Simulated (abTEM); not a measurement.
# Simulated microscope pictures of CdAu along [110]

CdAu, cubic, space group Pm3̄m (No. 221), with a = 3.387 Å. Multislice simulation (abTEM) with 300 keV electrons focused to a probe of 21 mrad half-angle, through 19 Å of crystal along [110], averaged over 2 snapshots of vibrating atoms. The potential is that of free atoms plus the change by bonding from a PBE density from GPAW (a 450 eV cutoff and 7 × 7 × 7 k-points). Columns that are equal by symmetry are averaged. Symbols in the lower left quarter mark the atom columns.

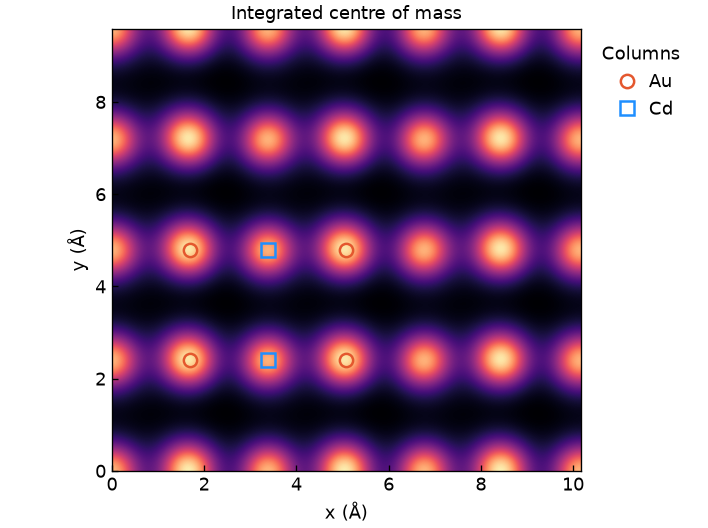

The integrated centre-of-mass signal is built from the deflection of the beam and is bright on the atoms; here the Au column is the brightest and Cd the faintest of the columns.

Whether CdAu takes this structure at room conditions isn't tested here.

Measured cost: 27 s on 1 thread of Arm Neoverse V2, shared host (abTEM, STEM image, CdAu).
